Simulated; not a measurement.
# C4H10O2 (charge +1): geometry relaxation (part 1 of 2)

System: C4H10O2 (1,3-butanediol), charge +1, multiplicity 2.
Method: HF/STO-3G, UHF.

The geometry was optimised with HF/STO-3G. Figures and captions count atoms from 1; the log counts them from 0 in places.

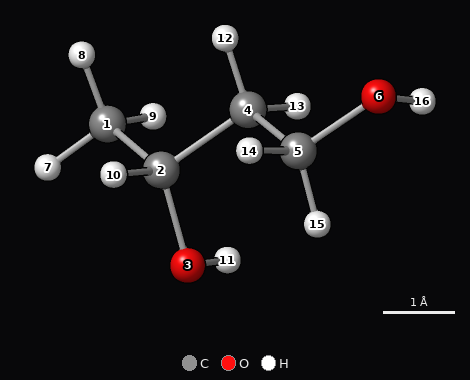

The starting structure (ball-and-stick view, seen at a tilt; atoms are numbered from 1 in the order of the input). Bond lengths as drawn: C–C 1.55 to 1.56 Å, C–H 1.09 to 1.10 Å, C–O 1.43 to 1.44 Å and H–O 0.99 Å.

Input file:
```yaml
crystal:
  periodic: [false, false, false]
  atoms:
    - symbol: C
      position_ang: [-0.439488, -0.593806, 2.009838]
    - symbol: C
      position_ang: [0.103462, -0.733860, 0.564608]
    - symbol: O
      position_ang: [-0.608947, -1.739185, -0.174366]
    - symbol: C
      position_ang: [0.097222, 0.634081, -0.175339]
    - symbol: C
      position_ang: [0.735286, 0.530209, -1.584662]
    - symbol: O
      position_ang: [0.742217, 1.779041, -2.290382]
    - symbol: H
      position_ang: [-0.434426, -1.559755, 2.505453]
    - symbol: H
      position_ang: [0.178223, 0.092269, 2.580311]
    - symbol: H
      position_ang: [-1.457528, -0.214547, 2.003338]
    - symbol: H
      position_ang: [1.137664, -1.090754, 0.617743]
    - symbol: H
      position_ang: [-1.549652, -1.426577, -0.161470]
    - symbol: H
      position_ang: [0.643905, 1.364755, 0.415942]
    - symbol: H
      position_ang: [-0.928843, 0.989037, -0.266213]
    - symbol: H
      position_ang: [1.780264, 0.224639, -1.484542]
    - symbol: H
      position_ang: [0.218959, -0.250997, -2.155396]
    - symbol: H
      position_ang: [-0.218318, 1.995419, -2.404845]
basis:
  gaussian:
    orbitals: STO-3G
total_charge: 1
magnetization:
  spin_polarized: true
  initial_magnetization: 1
hamiltonian:
  xc: hf
relax: {}
```

Run as:
```bash
dft run input.yaml --threads 1 --pin off --max-ram 3480MiB --events-out events.jsonl --progress --plain --runs-dir runs
```

Output:
```
The last accepted step is kept in runs//last_step.txt (removed where the run ends without a failure and the disk answers)
Functional definition: HF
  name "HF"
  exchange = exact_x
  correlation = 0
620 factors; integrals over basis functions are off by at most 1.3e-5 eV
mean field evaluation 1: about -8236.9263 eV, gradient 2.0e1 eV
mean field evaluation 2: about -8237.2224 eV, gradient 2.0e1 eV
mean field evaluation 4: about -8240.3526 eV, gradient 2.4e0 eV
mean field evaluation 8: about -8240.3465 eV, gradient 1.2e0 eV
mean field evaluation 16: about -8241.5369 eV, gradient 6.9e-5 eV
mean field evaluation 32: about -8239.6698 eV, gradient 1.9e0 eV
mean field -8241.54540810 eV, -302.8712074274 hartree, gradient 1.2e-5 eV, S^2 0.758142; 1 other end points of the search recorded, 0 dependent functions left out
the calculation of the forces begins
reference -8241.54540810 eV, -302.8712074274 hartree; 25, 24 occupied and 15, 16 virtual orbitals, 620 factors
relax step   1: F+E_penalty+E_count = -8241.54540810 eV  Δ(F+E_penalty+E_count) = +0.000e0 eV  max|allowed force component| = 3.522e0 eV/Å  Δτ_max = 0.0000 Å  (104 SCF iters, accepted)
these checks for a lower state are left out or cut short: starts, cluster_reference, orbital_swaps, neighbouring_geometries, increment
620 factors; integrals over basis functions are off by at most 1.4e-5 eV
mean field -8241.84937991 eV, -302.8823781855 hartree, gradient 2.3e-5 eV, S^2 0.758773; 1 other end points of the search recorded, 0 dependent functions left out
the calculation of the forces begins
reference -8241.84937991 eV, -302.8823781855 hartree; 25, 24 occupied and 15, 16 virtual orbitals, 620 factors
relax step   2: F+E_penalty+E_count = -8241.84937991 eV  Δ(F+E_penalty+E_count) = -3.040e-1 eV  max|allowed force component| = 1.063e0 eV/Å  Δτ_max = 0.1072 Å  (80 SCF iters, accepted)
these checks for a lower state are left out or cut short: starts, cluster_reference, orbital_swaps, neighbouring_geometries, increment
620 factors; integrals over basis functions are off by at most 1.3e-5 eV
mean field evaluation 64: about -8241.0633 eV, gradient 4.3e-4 eV
mean field -8241.92155936 eV, -302.8850307316 hartree, gradient 2.5e-5 eV, S^2 0.759357; 1 other end points of the search recorded, 0 dependent functions left out
the calculation of the forces begins
reference -8241.92155936 eV, -302.8850307316 hartree; 25, 24 occupied and 15, 16 virtual orbitals, 620 factors
relax step   3: F+E_penalty+E_count = -8241.92155936 eV  Δ(F+E_penalty+E_count) = -7.218e-2 eV  max|allowed force component| = 6.048e-1 eV/Å  Δτ_max = 0.0869 Å  (67 SCF iters, accepted)
these checks for a lower state are left out or cut short: starts, cluster_reference, orbital_swaps, neighbouring_geometries, increment
620 factors; integrals over basis functions are off by at most 1.3e-5 eV
mean field -8241.93188226 eV, -302.8854100909 hartree, gradient 2.3e-5 eV, S^2 0.759499; 1 other end points of the search recorded, 0 dependent functions left out
the calculation of the forces begins
reference -8241.93188226 eV, -302.8854100909 hartree; 25, 24 occupied and 15, 16 virtual orbitals, 620 factors
relax step   4: F+E_penalty+E_count = -8241.93188226 eV  Δ(F+E_penalty+E_count) = -1.032e-2 eV  max|allowed force component| = 1.342e-1 eV/Å  Δτ_max = 0.0368 Å  (70 SCF iters, accepted)
these checks for a lower state are left out or cut short: starts, cluster_reference, orbital_swaps, neighbouring_geometries, increment
620 factors; integrals over basis functions are off by at most 1.3e-5 eV
mean field -8241.93452180 eV, -302.8855070924 hartree, gradient 2.7e-5 eV, S^2 0.759412; 1 other end points of the search recorded, 0 dependent functions left out
the calculation of the forces begins
reference -8241.93452180 eV, -302.8855070924 hartree; 25, 24 occupied and 15, 16 virtual orbitals, 620 factors
relax step   5: F+E_penalty+E_count = -8241.93452180 eV  Δ(F+E_penalty+E_count) = -2.640e-3 eV  max|allowed force component| = 2.657e-2 eV/Å  Δτ_max = 0.0592 Å  (83 SCF iters, accepted)
these checks for a lower state are left out or cut short: starts, cluster_reference, orbital_swaps, neighbouring_geometries, increment
620 factors; integrals over basis functions are off by at most 1.3e-5 eV
mean field evaluation 96: about -8241.9353 eV, gradient 2.5e-5 eV
mean field -8241.93533083 eV, -302.8855368234 hartree, gradient 2.5e-5 eV, S^2 0.759427; 1 other end points of the search recorded, 0 dependent functions left out
the calculation of the forces begins
reference -8241.93533083 eV, -302.8855368234 hartree; 25, 24 occupied and 15, 16 virtual orbitals, 620 factors
relax step   6: F+E_penalty+E_count = -8241.93533083 eV  Δ(F+E_penalty+E_count) = -8.090e-4 eV  max|allowed force component| = 2.583e-2 eV/Å  Δτ_max = 0.0415 Å  (70 SCF iters, accepted)
these checks for a lower state are left out or cut short: starts, cluster_reference, orbital_swaps, neighbouring_geometries, increment
620 factors; integrals over basis functions are off by at most 1.3e-5 eV
mean field -8241.93572089 eV, -302.8855511580 hartree, gradient 2.6e-5 eV, S^2 0.759437; 1 other end points of the search recorded, 0 dependent functions left out
the calculation of the forces begins
reference -8241.93572089 eV, -302.8855511580 hartree; 25, 24 occupied and 15, 16 virtual orbitals, 620 factors
relax step   7: F+E_penalty+E_count = -8241.93572089 eV  Δ(F+E_penalty+E_count) = -3.901e-4 eV  max|allowed force component| = 2.360e-2 eV/Å  Δτ_max = 0.0339 Å  (68 SCF iters, accepted)
these checks for a lower state are left out or cut short: starts, cluster_reference, orbital_swaps, neighbouring_geometries, increment
620 factors; integrals over basis functions are off by at most 1.3e-5 eV
mean field -8241.93583694 eV, -302.8855554227 hartree, gradient 1.0e-5 eV, S^2 0.759430; 1 other end points of the search recorded, 0 dependent functions left out
the calculation of the forces begins
reference -8241.93583694 eV, -302.8855554227 hartree; 25, 24 occupied and 15, 16 virtual orbitals, 620 factors
relax step   8: F+E_penalty+E_count = -8241.93583694 eV  Δ(F+E_penalty+E_count) = -1.160e-4 eV  max|allowed force component| = 1.356e-2 eV/Å  Δτ_max = 0.0143 Å  (70 SCF iters, accepted)
these checks for a lower state are left out or cut short: starts, cluster_reference, orbital_swaps, neighbouring_geometries, increment
620 factors; integrals over basis functions are off by at most 1.3e-5 eV
mean field evaluation 128: about -8241.6387 eV, gradient 4.1e-3 eV
mean field -8241.93589486 eV, -302.8855575515 hartree, gradient 1.0e-5 eV, S^2 0.759419; 1 other end points of the search recorded, 0 dependent functions left out
the calculation of the forces begins
reference -8241.93589486 eV, -302.8855575515 hartree; 25, 24 occupied and 15, 16 virtual orbitals, 620 factors
relax step   9: F+E_penalty+E_count = -8241.93589486 eV  Δ(F+E_penalty+E_count) = -5.793e-5 eV  max|allowed force component| = 1.010e-2 eV/Å  Δτ_max = 0.0130 Å  (68 SCF iters, accepted)
these checks for a lower state are left out or cut short: starts, cluster_reference, orbital_swaps, neighbouring_geometries, increment
620 factors; integrals over basis functions are off by at most 1.3e-5 eV
mean field -8241.93590847 eV, -302.8855580516 hartree, gradient 2.5e-5 eV, S^2 0.759419; 1 other end points of the search recorded, 0 dependent functions left out
the calculation of the forces begins
reference -8241.93590847 eV, -302.8855580516 hartree; 25, 24 occupied and 15, 16 virtual orbitals, 620 factors
relax step  10: F+E_penalty+E_count = -8241.93590847 eV  Δ(F+E_penalty+E_count) = -1.361e-5 eV  max|allowed force component| = 7.178e-3 eV/Å  Δτ_max = 0.0036 Å  (70 SCF iters, accepted)
620 factors; integrals over basis functions are off by at most 1.3e-5 eV
mean field evaluation 160: about -8240.9866 eV, gradient 2.0e-1 eV
```

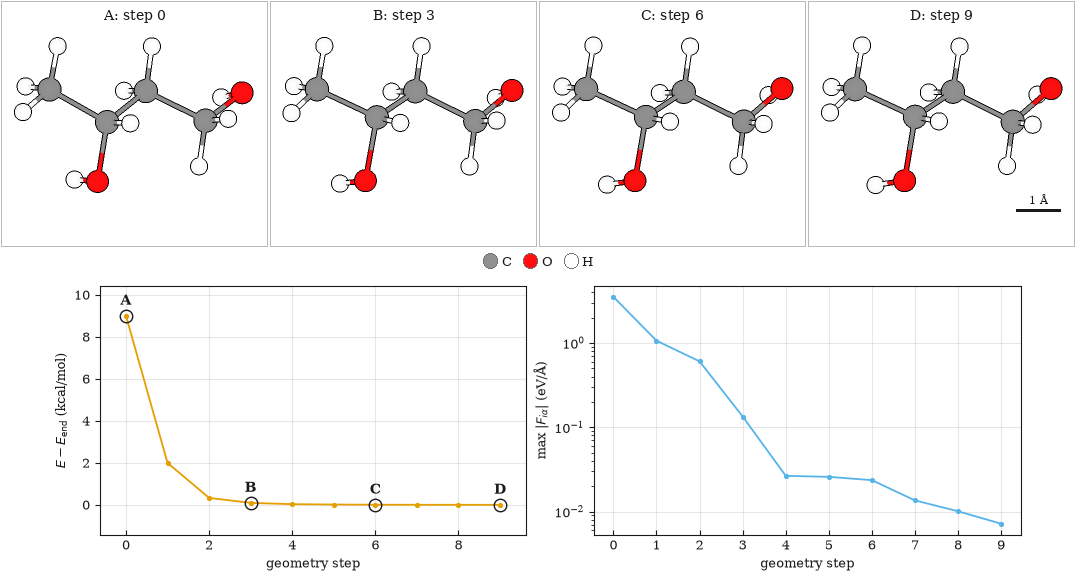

Frames of the relaxation (ball-and-stick view, seen at a tilt) above the curves, on which the letters mark them (the first geometry is step 0 here and step 1 in the log).

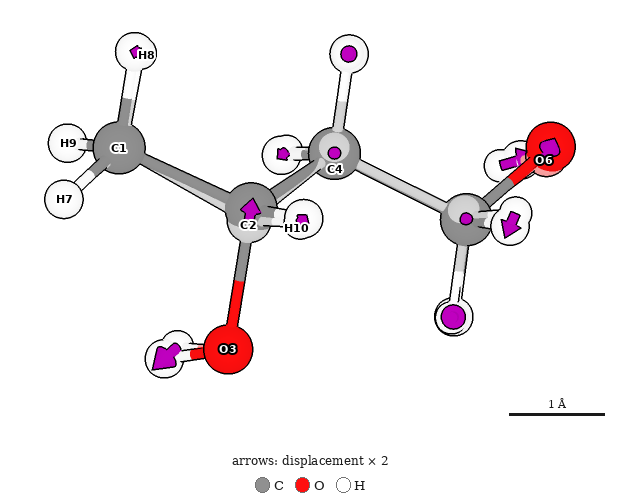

Start (faint) and end (solid) with the displacements as pink arrows, magnified 2 times (ball-and-stick view, seen at a tilt). The two geometries are laid on each other by the best rigid fit. The atom that moves furthest after the best rigid fit is H16 (0.22 Å). By element the largest moves are H 0.22 Å, O 0.15 Å, C 0.13 Å. Among the contacts that change: C2–O3 1.437 → 1.543 Å, O3–H11 0.991 → 1.022 Å, C4–C5 1.551 → 1.561 Å, C1–C2 1.550 → 1.543 Å. Among the angles that change: C2–O3–H11 104.1° → 111.8°, O3–C2–C4 111.6° → 106.1°, C1–C2–C4 111.3° → 116.4°. Over 9 geometry steps the energy falls by 9.01 kcal/mol. The largest force component goes from 3.5 to 0.0072 eV/Å. (Atoms are counted from 1 in the order of the input.)

```
mean field -8241.93590847 eV, -302.8855580516 hartree, gradient 1.6e-5 eV, S^2 0.759419; 2 other end points of the search recorded, 0 dependent functions left out
the calculation of the forces begins
reference -8241.93590847 eV, -302.8855580516 hartree; 25, 24 occupied and 15, 16 virtual orbitals, 620 factors
Total energy: -8241.93590847 eV, -302.8855580516 hartree
Atom 0 at    -0.445039    -0.606552     2.046083 Å, force    -0.000410    -0.001542    -0.001000 eV/Å
Atom 1 at     0.174511    -0.648584     0.633919 Å, force     0.000257     0.002051     0.006896 eV/Å
Atom 2 at    -0.586944    -1.737431    -0.151258 Å, force     0.000122     0.001464    -0.000258 eV/Å
Atom 3 at     0.057192     0.648142    -0.207929 Å, force    -0.000820    -0.003309    -0.000975 eV/Å
Atom 4 at     0.699094     0.534518    -1.626630 Å, force     0.000530     0.007178    -0.000476 eV/Å
Atom 5 at     0.866037     1.819897    -2.224919 Å, force     0.000722    -0.001206    -0.000278 eV/Å
Atom 6 at    -0.411024    -1.586676     2.515848 Å, force    -0.000069     0.000210    -0.000541 eV/Å
Atom 7 at     0.156035     0.080625     2.637074 Å, force    -0.000009     0.000053    -0.001227 eV/Å
Atom 8 at    -1.467507    -0.237910     2.016645 Å, force    -0.000041    -0.000078     0.000599 eV/Å
Atom 9 at     1.193769    -1.060083     0.629414 Å, force     0.000795    -0.000463    -0.001113 eV/Å
Atom 10 at    -1.599741    -1.615008    -0.085957 Å, force    -0.001341    -0.000600     0.000136 eV/Å
Atom 11 at     0.591942     1.407084     0.363286 Å, force    -0.000377    -0.000973    -0.000421 eV/Å
Atom 12 at    -0.987662     0.953500    -0.261583 Å, force     0.000714     0.000214     0.000093 eV/Å
Atom 13 at     1.698967     0.101632    -1.523216 Å, force     0.000280    -0.000963    -0.000530 eV/Å
Atom 14 at     0.104109    -0.144027    -2.250786 Å, force     0.000057    -0.002507    -0.000485 eV/Å
Atom 15 at    -0.043739     2.090842    -2.509974 Å, force    -0.000409     0.000471    -0.000421 eV/Å
Dipole moment:    -0.929561    -0.966181     0.611050 e Å
```

Timing: the run behind this (16 atoms in its input) needed 15 s on one thread of Arm Neoverse V2. The host was shared with other jobs. The program was a development build.
